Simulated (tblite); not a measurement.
# Run report: CH$_{4}$AsNSi, molecular dynamics

CH$_{4}$AsNSi, SMILES N#C[SiH2][AsH2], computed with GFN2-xTB, R-SCC (tblite 0.8.0).

The geometry comes from this level: GFN2-xTB.

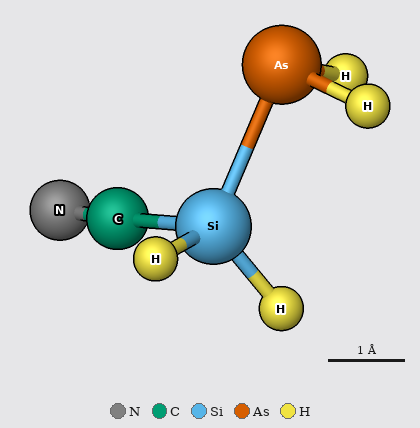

The starting structure (ball-and-stick view, seen at a tilt). Bond lengths as drawn: As–H 1.50 Å, As–Si 2.33 Å, C–N 1.15 Å, C–Si 1.87 Å and H–Si 1.47 Å.

### The input (calc.py)
```python
"""GFN2-xTB molecular dynamics with ASE"""
import json
import numpy as np
from ase.io import read
from tblite.ase import TBLite
from ase.units import Debye
from ase import units
from ase.md.velocitydistribution import MaxwellBoltzmannDistribution, Stationary, ZeroRotation
from ase.md.verlet import VelocityVerlet

system = read("input.xyz")
start = system.get_positions()

system.calc = TBLite(method="GFN2-xTB", multiplicity=1, verbosity=0)
MaxwellBoltzmannDistribution(system, temperature_K=300, rng=np.random.default_rng(63))
Stationary(system)
ZeroRotation(system)
dyn = VelocityVerlet(system, timestep=2.0 * units.fs, trajectory="md.traj", logfile="-", loginterval=2)
dyn.run(30)
print(f"E: {system.get_potential_energy():.6f} eV")
print(f"Dipole: {np.linalg.norm(system.get_dipole_moment()) / Debye:.4f} D")
for a, q in zip(system, system.get_charges()):
    print(f"{a.symbol}{a.index + 1} {q:+.4f}")
print("Final positions (angstrom):")
for a in system:
    print(f"{a.symbol:<2} {a.x:12.6f} {a.y:12.6f} {a.z:12.6f}")
json.dump(dict(energy=system.get_potential_energy(), forces=system.get_forces().tolist(), dipole=system.get_dipole_moment().tolist(), charges=system.get_charges().tolist(),
               symbols=system.get_chemical_symbols(), start=start.tolist(), final=system.positions.tolist()), open("results.json", "w"))
```

### File input.xyz
```
8

N      2.118260    -0.289780     2.029080
C      1.370320     0.099340     1.253070
Si     0.112710     0.663790    -0.011730
As    -1.484540    -1.026470    -0.174950
H      0.917520     0.971820    -1.201510
H     -0.440130     1.909430     0.540720
H     -2.023860    -0.432050    -1.447450
H     -0.570290    -1.896080    -0.987240
```

Launch command:
```bash
python calc.py
```

### Output
```
Time[ps]      Etot[eV]     Epot[eV]     Ekin[eV]    T[K]
0.0000        -302.7724    -303.1876       0.4152   401.5
0.0040        -302.7542    -303.0387       0.2846   275.2
0.0080        -302.7659    -303.0185       0.2527   244.4
0.0120        -302.7575    -302.9065       0.1490   144.1
0.0160        -302.7602    -302.9520       0.1918   185.5
0.0200        -302.7634    -302.9723       0.2089   202.0
0.0240        -302.7633    -302.9668       0.2035   196.7
0.0280        -302.7639    -302.9321       0.1682   162.7
0.0320        -302.7594    -302.8814       0.1221   118.0
0.0360        -302.7630    -302.8988       0.1358   131.4
0.0400        -302.7608    -302.9196       0.1588   153.5
0.0440        -302.7615    -302.9903       0.2288   221.2
0.0480        -302.7618    -303.0137       0.2519   243.6
0.0520        -302.7648    -303.0410       0.2762   267.1
0.0560        -302.7572    -302.9630       0.2057   198.9
0.0600        -302.7666    -303.0216       0.2551   246.7
E: -303.021632 eV
Dipole: 3.2776 D
N1 -0.2066
C2 +0.0030
Si3 +0.4348
As4 +0.0192
H5 -0.0653
H6 -0.0899
H7 -0.0553
H8 -0.0399
Final positions (angstrom):
N      2.183159    -0.207285     2.024640
C      1.373527     0.136911     1.320543
Si     0.197009     0.638660     0.020003
As    -1.519406    -1.040282    -0.194902
H      0.902225     0.942838    -1.221831
H     -0.550506     1.792681     0.591478
H     -2.235317    -0.234410    -1.272510
H     -0.930442    -1.815240    -1.336084
```

### Trajectory as extended XYZ (Å, eV, eV/Å), 16 frames, from step=0 to step=30
```
8
Properties=species:S:1:pos:R:3:forces:R:3 step=0 time_fs=0.0 energy=-303.18761 temperature=401.5
N     2.1183   -0.2898    2.0291   -0.0012   0.0043  -0.0011
C     1.3703    0.0993    1.2531   -0.0019  -0.0035  -0.0007
Si    0.1127    0.6638   -0.0117   -0.0097  -0.0230   0.0165
As   -1.4845   -1.0265   -0.1749    0.0004   0.0091  -0.0075
H     0.9175    0.9718   -1.2015    0.0102   0.0058  -0.0185
H    -0.4401    1.9094    0.5407   -0.0016   0.0013   0.0010
H    -2.0239   -0.4320   -1.4474    0.0004  -0.0025   0.0058
H    -0.5703   -1.8961   -0.9872    0.0035   0.0085   0.0044
8
Properties=species:S:1:pos:R:3:forces:R:3 step=2 time_fs=4.0 energy=-303.03874 temperature=275.2
N     2.1147   -0.2762    1.9931    2.2180  -1.1066   2.1715
C     1.3421    0.1034    1.2733   -1.7548   0.9739  -1.7855
Si    0.1218    0.6517    0.0065   -0.9402   0.6172   0.0039
As   -1.4818   -1.0236   -0.1787    0.3778  -0.7117   1.2378
H     0.8629    0.7924   -1.2332    0.2874   0.2208  -0.2240
H    -0.4450    1.9772    0.5030    0.3374  -0.6782  -0.2721
H    -2.0390   -0.4106   -1.3427   -0.3903   0.4608  -1.1243
H    -0.5710   -1.9194   -0.9923   -0.1354   0.2239  -0.0072
8
Properties=species:S:1:pos:R:3:forces:R:3 step=4 time_fs=8.0 energy=-303.01854 temperature=244.4
N     2.1306   -0.2724    1.9765   -0.8425   0.3419  -0.5141
C     1.2976    0.1169    1.2764    2.2093  -0.8397   1.7547
Si    0.1260    0.6427    0.0240   -1.1988   0.3721  -1.8359
As   -1.4785   -1.0219   -0.1803   -0.4797  -0.1346   0.3603
H     0.8459    0.6454   -1.2880    0.0366   0.2912   0.4473
H    -0.4038    1.9534    0.4284    0.0855  -0.0359  -0.0447
H    -2.0990   -0.3346   -1.3785    0.2359  -0.1756  -0.0067
H    -0.5900   -1.9112   -1.0000   -0.0463   0.1805  -0.1610
8
Properties=species:S:1:pos:R:3:forces:R:3 step=6 time_fs=12.0 energy=-302.90647 temperature=144.1
N     2.1402   -0.2662    1.9569   -0.5996   0.2013  -0.1839
C     1.2775    0.1215    1.2982    2.1222  -0.7536   1.5621
Si    0.1239    0.6352    0.0320   -0.9011  -0.5118  -2.2843
As   -1.4761   -1.0206   -0.1811   -1.0586   0.2257  -0.0862
H     0.8382    0.5431   -1.2820    0.1065   0.3638   0.4549
H    -0.3529    1.9331    0.3485   -0.2900   0.9316   0.2179
H    -2.1286   -0.2799   -1.4246    0.4958  -0.4764   0.5829
H    -0.6152   -1.8767   -1.0321    0.1248   0.0194  -0.2634
8
Properties=species:S:1:pos:R:3:forces:R:3 step=8 time_fs=16.0 energy=-302.95201 temperature=185.5
N     2.1461   -0.2591    1.9373    2.8125  -1.2920   2.3140
C     1.2804    0.1183    1.3369   -1.9327   1.0540  -1.6143
Si    0.1166    0.6261    0.0282   -0.9254   0.6289  -0.5998
As   -1.4757   -1.0189   -0.1820   -0.8540  -0.1538  -0.0405
H     0.8507    0.4955   -1.2148    0.5048   0.3302  -0.2750
H    -0.3346    2.0223    0.2948    0.1442  -0.4102  -0.0311
H    -2.0875   -0.2932   -1.3892    0.1828  -0.2071   0.2849
H    -0.6239   -1.8368   -1.1008    0.0680   0.0501  -0.0381
8
Properties=species:S:1:pos:R:3:forces:R:3 step=10 time_fs=20.0 energy=-302.97233 temperature=202.0
N     2.1770   -0.2636    1.9389   -0.1903   0.0242   0.2626
C     1.2659    0.1253    1.3604    0.7423  -0.1316   0.1319
Si    0.1045    0.6200    0.0205   -0.2743   0.9306  -0.3492
As   -1.4771   -1.0176   -0.1829   -0.0757  -1.0198   0.6228
H     0.9335    0.4983   -1.1787    0.2774   0.2728  -0.1020
H    -0.2999    2.0627    0.2395    0.1464  -0.7157  -0.0310
H    -2.0242   -0.3315   -1.3205   -0.5897   0.5784  -0.8195
H    -0.6225   -1.7897   -1.1744   -0.0359   0.0612   0.2844
8
Properties=species:S:1:pos:R:3:forces:R:3 step=12 time_fs=24.0 energy=-302.96678 temperature=196.7
N     2.2070   -0.2684    1.9445   -2.4167   0.9673  -1.0365
C     1.2594    0.1313    1.3843    2.5694  -0.9570   1.0304
Si    0.0911    0.6185    0.0108    1.1069  -0.1578  -0.5645
As   -1.4788   -1.0182   -0.1827   -0.3365  -0.5764  -0.2013
H     1.0552    0.5421   -1.1556   -0.3193   0.1495   0.4253
H    -0.2467    2.0080    0.1815   -0.2509   0.4442   0.1767
H    -2.0381   -0.2964   -1.3534   -0.3477   0.2023  -0.1245
H    -0.6253   -1.7346   -1.2078   -0.0052  -0.0721   0.2944
8
Properties=species:S:1:pos:R:3:forces:R:3 step=14 time_fs=28.0 energy=-302.93214 temperature=162.7
N     2.2144   -0.2643    1.9410    0.6294  -0.3068   0.7976
C     1.2810    0.1270    1.4184   -1.0264   0.4950  -1.3780
Si    0.0836    0.6165   -0.0016    1.6825  -0.1842   0.2825
As   -1.4812   -1.0199   -0.1829   -0.8954   0.1587  -0.8056
H     1.1341    0.6082   -1.0755   -0.3300  -0.0235   0.1675
H    -0.2289    2.0116    0.1491   -0.3330   0.5009   0.2346
H    -2.1048   -0.2299   -1.4084    0.1489  -0.3889   0.7042
H    -0.6276   -1.6912   -1.1993    0.1240  -0.2511  -0.0029
8
Properties=species:S:1:pos:R:3:forces:R:3 step=16 time_fs=32.0 energy=-302.88144 temperature=118.0
N     2.2270   -0.2627    1.9452    1.1966  -0.5322   1.1013
C     1.2919    0.1281    1.4365   -1.8365   0.7761  -1.8579
Si    0.0848    0.6139   -0.0124    1.0539   0.9956   1.3297
As   -1.4853   -1.0214   -0.1846   -0.8024   0.2007  -0.5940
H     1.1687    0.6720   -0.9751    0.1868  -0.0808  -0.5361
H    -0.2589    2.0795    0.1510   -0.0787  -0.7078   0.1147
H    -2.1525   -0.2177   -1.3648    0.2336  -0.4268   0.5611
H    -0.6132   -1.6841   -1.1893    0.0467  -0.2248  -0.1189
8
Properties=species:S:1:pos:R:3:forces:R:3 step=18 time_fs=36.0 energy=-302.89882 temperature=131.4
N     2.2491   -0.2655    1.9595   -2.4740   1.0053  -0.9449
C     1.2835    0.1374    1.4332    1.8653  -0.8043   0.2878
Si    0.0921    0.6163   -0.0164    1.1063   0.7838   1.1189
As   -1.4910   -1.0227   -0.1875    0.1497  -0.5416   0.2969
H     1.2221    0.7238   -0.9464   -0.0850  -0.0997  -0.3917
H    -0.3034    2.0531    0.1714   -0.0662  -0.5376   0.0964
H    -2.1700   -0.2646   -1.2442   -0.2415   0.1847  -0.4955
H    -0.5941   -1.7091   -1.1945   -0.2545   0.0093   0.0321
8
Properties=species:S:1:pos:R:3:forces:R:3 step=20 time_fs=40.0 energy=-302.91956 temperature=153.5
N     2.2476   -0.2588    1.9654   -1.6588   0.6658  -0.5238
C     1.2949    0.1381    1.4313    1.0770  -0.4793  -0.1439
Si    0.1057    0.6225   -0.0143    1.5809  -0.5187   0.5042
As   -1.4965   -1.0249   -0.1898    0.5828  -0.7209   0.7124
H     1.2613    0.7602   -0.9756   -0.5733  -0.1141   0.0487
H    -0.3614    1.9569    0.2084   -0.3268   0.6660   0.2317
H    -2.2230   -0.2851   -1.1949   -0.3501   0.3998  -0.8351
H    -0.6116   -1.7343   -1.1968   -0.3317   0.1014   0.0058
8
Properties=species:S:1:pos:R:3:forces:R:3 step=22 time_fs=44.0 energy=-302.99028 temperature=221.2
N     2.2304   -0.2458    1.9671    1.9007  -0.8218   1.5502
C     1.3172    0.1339    1.4257   -2.4088   1.0055  -2.1895
Si    0.1274    0.6266   -0.0092    0.6420  -0.1505   0.6220
As   -1.5009   -1.0285   -0.1908   -0.2710   0.2519  -0.0053
H     1.2201    0.7805   -1.0028   -0.3167  -0.0084  -0.0556
H    -0.4614    1.9383    0.2774    0.0513   0.0570   0.0866
H    -2.3182   -0.2549   -1.2575    0.4841  -0.2919   0.2358
H    -0.6764   -1.7465   -1.2007   -0.0816  -0.0417  -0.2443
8
Properties=species:S:1:pos:R:3:forces:R:3 step=24 time_fs=48.0 energy=-303.01367 temperature=243.6
N     2.2286   -0.2395    1.9826   -0.4629   0.1468   0.0707
C     1.3153    0.1399    1.3961    0.3786  -0.0970  -0.2539
Si    0.1523    0.6299   -0.0007   -0.9800   0.3461   0.6767
As   -1.5058   -1.0317   -0.1917   -0.4074   0.4902  -0.2126
H     1.1350    0.8001   -1.0432    0.2462   0.1419  -0.4595
H    -0.5538    1.9322    0.3595    0.5225  -0.6013  -0.1265
H    -2.3471   -0.2623   -1.2927    0.6260  -0.3411   0.5335
H    -0.7547   -1.7640   -1.2394    0.0771  -0.0856  -0.2285
8
Properties=species:S:1:pos:R:3:forces:R:3 step=26 time_fs=52.0 energy=-303.04096 temperature=267.1
N     2.2227   -0.2321    1.9993   -2.1462   0.8423  -1.1943
C     1.3171    0.1450    1.3630    2.6361  -1.0049   1.5768
Si    0.1725    0.6347    0.0110   -1.1054  -0.0628  -0.6600
As   -1.5114   -1.0340   -0.1931    0.3252  -0.1332  -0.0490
H     1.0753    0.8388   -1.1405   -0.1026   0.0791   0.1432
H    -0.5728    1.8458    0.4251    0.3106  -0.0252  -0.0235
H    -2.2867   -0.3163   -1.2537    0.0497   0.2270   0.0058
H    -0.8236   -1.7922   -1.3083    0.0325   0.0776   0.2010
8
Properties=species:S:1:pos:R:3:forces:R:3 step=28 time_fs=56.0 energy=-302.96296 temperature=198.9
N     2.1972   -0.2170    2.0057    1.2375  -0.5655   1.2510
C     1.3479    0.1393    1.3462   -0.5854   0.3399  -0.8127
Si    0.1869    0.6389    0.0192   -0.6388  -0.9644  -1.4769
As   -1.5163   -1.0366   -0.1944    0.9885  -0.6888   0.5220
H     1.0037    0.8897   -1.2193   -0.2319   0.0024   0.5611
H    -0.5504    1.7629    0.4910   -0.2560   0.9133   0.2970
H    -2.2227   -0.3318   -1.2201   -0.6259   0.8689  -0.7268
H    -0.8859   -1.8104   -1.3493    0.1118   0.0943   0.3853
8
Properties=species:S:1:pos:R:3:forces:R:3 step=30 time_fs=60.0 energy=-303.02163 temperature=246.7
N     2.1832   -0.2073    2.0246    1.8072  -0.8143   1.7865
C     1.3735    0.1369    1.3205   -1.0023   0.5247  -1.2104
Si    0.1970    0.6387    0.0200   -1.7917  -0.1217  -0.6648
As   -1.5194   -1.0403   -0.1949    0.1280   0.3755  -0.2019
H     0.9022    0.9428   -1.2218    0.1946   0.1063   0.0281
H    -0.5505    1.7927    0.5915    0.3057  -0.0831  -0.1401
H    -2.2353   -0.2344   -1.2725    0.0948   0.0283   0.3039
H    -0.9304   -1.8152   -1.3361    0.2636  -0.0156   0.0986
```

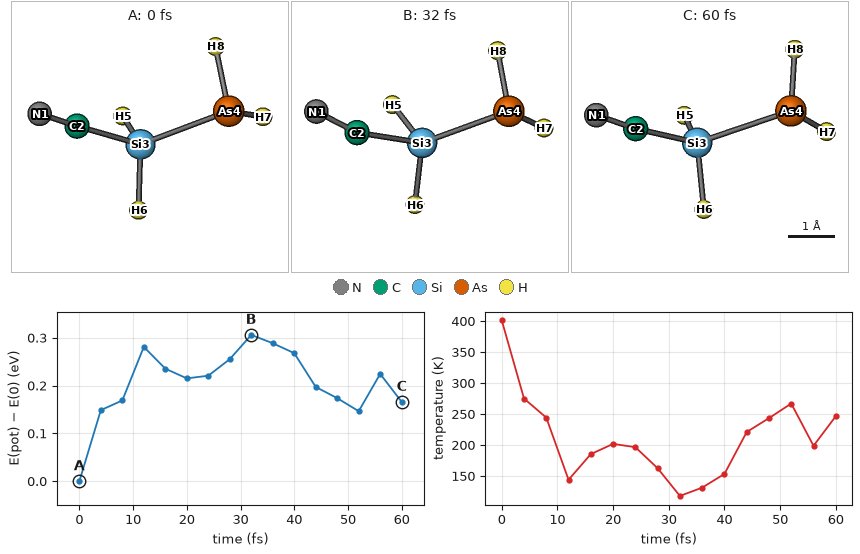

Frames of the molecular dynamics (ball-and-stick, seen at a tilt) above the curves, on which the letters mark them. The trajectory kept here has 16 frames over 60 fs. The temperature starts at 402 K, ranges from 118 to 402 K and averages 198 K over the second half. The potential energy ends 0.166 eV above its first value. After an unweighted best fit of the last frame on the first, the root-mean-square displacement is 0.19 Å, and H8 has moved furthest (0.36 Å).

### Key numbers

| quantity | value |
| --- | --- |
| outcome | finished |
| mean temperature over the second half | 198 K |
| trajectory | 16 frames kept, 60 fs |
| potential energy (last step) | −11.135840 hartree |
| largest force (last step) | 2.668 eV/Å |
| dipole moment (last step) | 3.28 D |
| hardware | 1 thread of Intel Xeon @ 2.70GHz, 189 GiB of memory available, shared host |
| wall time | 1.2 s |
| peak memory | 0.11 GiB |

Settings chosen away from the usual ones: time_step. These settings are looser than, or depart from, a standard set-up, so the numbers are not reference values for this system. So short a trajectory is not equilibrated.
